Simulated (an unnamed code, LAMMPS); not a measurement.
# Gaps and forces of liquid (K,Na)(Br,F) at 1400 K (358 atoms) up the ladder of functionals, part 3 of 3

What does exact exchange change in liquid (K,Na)(Br,F) at 1400 K (358 atoms)?

unnamed code; Kohn-Sham DFT, PBE, PAW (set soft_2), plane waves.

The cell: 86 K, 93 Na, 57 Br and 122 F. The network of bonds at the start is that of the classical potential that made the cell. The ion parameters were fitted for water, not for melts. Only the Γ point is sampled, in a cell whose shortest periodic width is 22 Å.

So far. Step 7 (Functional PBEsol): Forces differ from the reference by 38 meV/Å r.m.s., 11 % of their size; the pressure by -0.61 GPa and the gap by +0.032 eV. Step 8 (Functional PBE0, support functions): Forces differ from the reference by 32 meV/Å r.m.s., 9.4 % of their size; the pressure by -0.38 GPa and the gap by +1.8 eV. It took 2.2 min and 34 cycles; the reference's time can't be set against it, since the two runs asked for unlike analyses.

### 10. The reference in detail (continued)

The levels nearest the highest filled one (over half full), pooled over k-points and spins:

```csv
level less the highest filled one (eV),occupation
-0.193,2
-0.147,2
-0.0924,2
-0.0763,2
-8.0e-4,2
0,2
2.58,0
2.88,0
2.97,0
3.04,0
3.05,0
3.08,0
```

Mean Löwdin charges: Br -0.65, F -0.78, K +0.82, Na +0.78 e (they miss 0.40 % of the electrons, so they add up to more than the cell's charge).

### 11. Distances and neighbours

These statistics describe the geometry on which the runs were made.

Density 1.84 g/cm³, 31.11 Å³ an atom.

Pair distribution functions g(r), in bins of 0.2 Å:

```csv
r (Å),total,F-F,F-Na,F-K,F-Br,Na-Na,Na-K
2.00,0.02,0.00,0.09,0.00,0.00,0.00,0.00
2.20,0.70,0.00,3.96,0.00,0.00,0.00,0.00
2.40,1.31,0.00,6.58,0.91,0.00,0.00,0.00
2.60,1.50,0.09,4.27,4.28,0.00,0.15,0.00
2.80,1.17,0.00,1.59,3.62,0.00,0.00,0.20
3.00,0.97,0.85,0.44,1.81,0.00,0.68,0.48
3.20,1.16,1.27,0.69,1.52,0.30,0.70,0.65
3.40,1.14,1.78,0.34,0.95,0.82,1.89,1.43
3.60,1.05,2.02,0.42,0.59,1.03,1.65,1.57
3.80,1.06,1.98,0.43,0.47,1.50,1.98,1.31
4.00,1.03,1.39,0.37,0.63,1.52,1.53,1.72
4.20,1.04,1.28,0.58,0.50,1.17,1.05,2.19
4.40,1.00,1.67,0.46,0.54,1.28,1.44,1.37
4.60,1.02,1.44,0.62,0.38,1.71,1.01,1.66
4.80,1.01,1.16,1.15,0.80,1.02,1.33,0.89
5.00,0.89,0.99,0.93,0.72,0.81,0.78,1.13
5.20,0.93,0.83,1.15,1.06,1.09,0.68,0.80
5.40,1.07,0.88,1.44,1.24,0.89,0.81,0.93
5.60,1.04,0.83,1.42,1.10,0.81,0.78,0.85
5.80,0.98,0.60,1.52,1.10,1.04,0.73,0.59
6.00,0.98,0.68,1.41,1.21,0.76,0.88,0.77
6.20,0.97,0.54,1.08,1.32,0.88,0.56,0.88
6.40,0.90,0.97,0.93,1.29,0.53,0.65,0.82
6.60,1.05,1.11,1.13,1.17,0.79,1.08,0.90
6.80,1.02,1.02,0.96,1.07,0.82,1.06,1.02
7.00,0.99,0.98,0.89,0.95,1.14,1.16,0.87
7.20,1.00,1.14,0.84,0.98,0.97,1.09,1.09
7.40,1.04,1.34,0.77,0.89,0.98,1.16,1.17
```

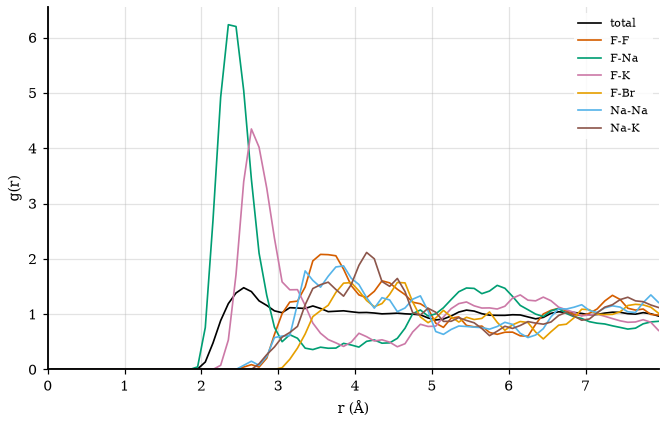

Pair distribution functions, lightly smoothed.

The surroundings of K37, which bears the longest force, nearest first, numbered as they follow in the input and with coordinates relative to it.

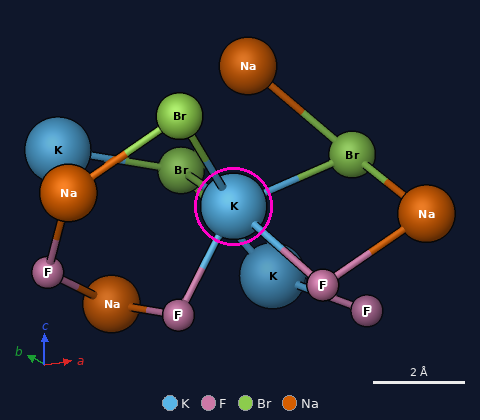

The atoms of the table, within 4.5 Å (arrows a, b, c point along x, y, z); some may hide others; the central atom is ringed.

```csv
atom,x,y,z,distance (Å),Löwdin charge (e),Fx,Fy,Fz (eV/Å)
K37,0.00,0.00,0.00,0.00,0.80,-0.51,-0.79,-1.05
F245,-1.44,-0.22,-2.28,2.71,-0.78,0.08,0.25,-0.15
Br185,2.94,-0.02,0.87,3.07,-0.64,0.20,0.10,0.37
Na110,0.74,0.85,2.92,3.13,0.74,0.10,0.39,0.86
F343,0.71,-2.88,-1.16,3.19,-0.78,0.75,-0.41,0.09
Br230,0.50,3.35,-0.07,3.38,-0.66,0.27,-0.05,-0.07
Br222,-2.07,-1.18,2.58,3.51,-0.64,0.38,0.08,0.19
Na90,-1.98,1.89,-2.49,3.70,0.79,-0.18,0.05,-0.03
Na167,-4.21,-0.08,0.77,4.29,0.79,0.02,0.62,-0.22
F248,-3.93,1.29,-1.41,4.37,-0.77,-0.12,-0.08,0.06
Na136,3.24,-2.94,0.22,4.38,0.78,-0.48,0.39,0.08
K39,2.48,2.63,-2.51,4.40,0.79,0.18,-0.31,-0.09
F241,3.44,0.03,-2.77,4.42,-0.78,-0.42,0.28,0.15
K47,-2.38,3.78,0.60,4.51,0.78,-1.18,-0.24,0.44
```

### 12. What came out

| Property | Result |
| --- | --- |
| free energy per atom | -1475.3145 eV/atom |
| pressure | -1.881 GPa |
| r.m.s. force component | 0.3377 eV/Å |
| gap (highest filled to lowest empty level) | 2.585 eV |
| wall time of the 6 DFT runs | 4.8 min |

In order of size, the gap is 2.38 eV (LDA), 2.58 eV (PBE), 2.62 eV (PBEsol), 3.18 eV (r2SCAN), 3.68 eV (HSE06, in support functions) and 4.42 eV (PBE0, in support functions). Among the changes of functional, dispersion, potentials or spin set against this reference that can be judged, functional LDA moves the forces most, by 87 meV/Å r.m.s. (26 %). Left aside here: functional HSE06, support functions (31 meV/Å) and functional PBE0, support functions (32 meV/Å). The gap changes by +1.10 eV with HSE06 (besides, the program derives a nominal cutoff of 631 eV for this run, against the reference's 420 and the basis becomes support functions).

Between filled and empty levels lie 2.58 eV (at Γ alone); a semilocal functional tends to put such gaps too low. In a disordered cell it changes from sample to sample and from frame to frame.

**Limits.** The force components of 0.34 eV/Å r.m.s. reflect the temperature of the frame as well as the gap between the generating potential and DFT. The pressure of -1.9 GPa is that of one thermal frame, in which the classical model's bond lengths enter as well as the volume, without the kinetic term.

Wall times in the study that this comes from, which may hold more runs than are used here (K86Na93Br57F122, 358 atoms):

| program | run | level | k-mesh | cutoff | hardware | wall time |
| --- | --- | --- | --- | --- | --- | --- |
| unnamed code | SCF and DOS | PBE | 1×1×1 | 420 eV | 1 × NVIDIA GB200 with 32 threads of Arm Neoverse V2, shared host | 9.9 s |
| unnamed code | SCF and DOS | r2SCAN | 1×1×1 | 500 eV | 1 × NVIDIA GB200 with 32 threads of Arm Neoverse V2, shared host | 17 s |
| unnamed code | SCF and DOS | LDA | 1×1×1 | 420 eV | 1 × NVIDIA GB200 with 32 threads of Arm Neoverse V2, shared host | 9.2 s |
| unnamed code | SCF and DOS | HSE06, medium-accuracy support functions | 1×1×1 | 631 eV | 1 × NVIDIA GB200 with 32 threads of Arm Neoverse V2, shared host | 1.8 min |
| unnamed code | SCF and DOS | PBEsol | 1×1×1 | 420 eV | 1 × NVIDIA GB200 with 32 threads of Arm Neoverse V2, shared host | 9.3 s |
| unnamed code | SCF and DOS | PBE0, medium-accuracy support functions | 1×1×1 | 631 eV | 1 × NVIDIA GB200 with 32 threads of Arm Neoverse V2, shared host | 2.2 min |

[Logs are printed without paths, hosts, clocks, repeated set-up lines and the standing remarks that a program may print on its own settings, such as how far it seeks lower states.]

[Hosts, paths, dates, database ids (printed as entryN), source tags and the programs' standing remarks are cut or masked in the printed files.]
